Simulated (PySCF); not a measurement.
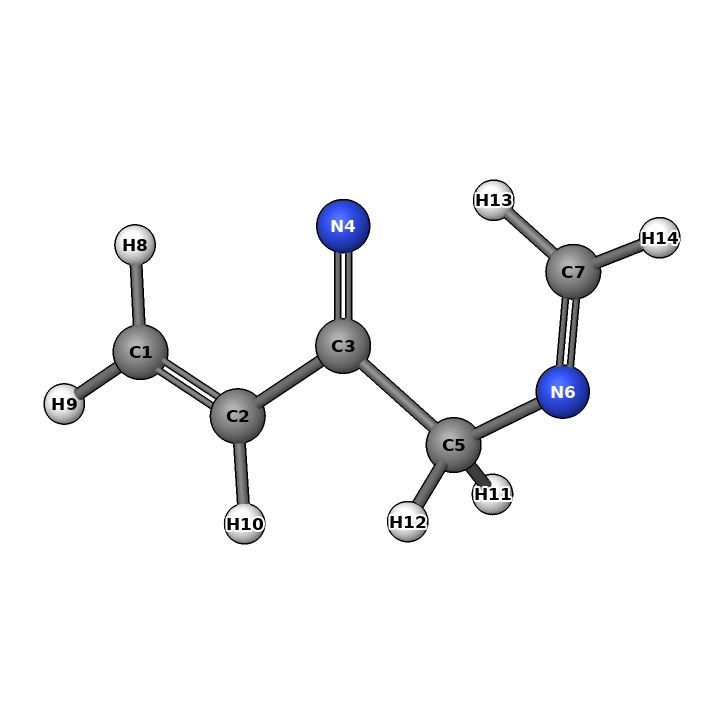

The questions are on Mulliken spin populations. Charge 0, doublet. Computed geometry: GFN2-xTB optimisation. No frequency run is at hand to confirm it as a minimum. Level of theory: UKS B3LYP, pcH-1 on C H N, non-relativistic (PySCF 2.14.0).

List the Mulliken spin populations.

| atom | value (e) |
| --- | --- |
| C1 | −0.04 |
| C2 | 0.12 |
| C3 | −0.14 |
| N4 | 0.84 |
| C5 | 0.10 |
| N6 | 0.06 |
| C7 | 0.05 |
| H8 | 0.01 |
| H9 | 0.00 |
| H10 | 0.00 |
| H11 | 0.00 |
| H12 | 0.00 |
| H13 | −0.01 |
| H14 | 0.02 |

Mulliken values depend strongly on the basis set.

Timing: the PySCF run behind this (14 atoms in its input) needed 77 s (wall time) on one thread of Arm Neoverse N1, with a peak memory of 1 GiB. The host was shared with other jobs, which can slow a run.
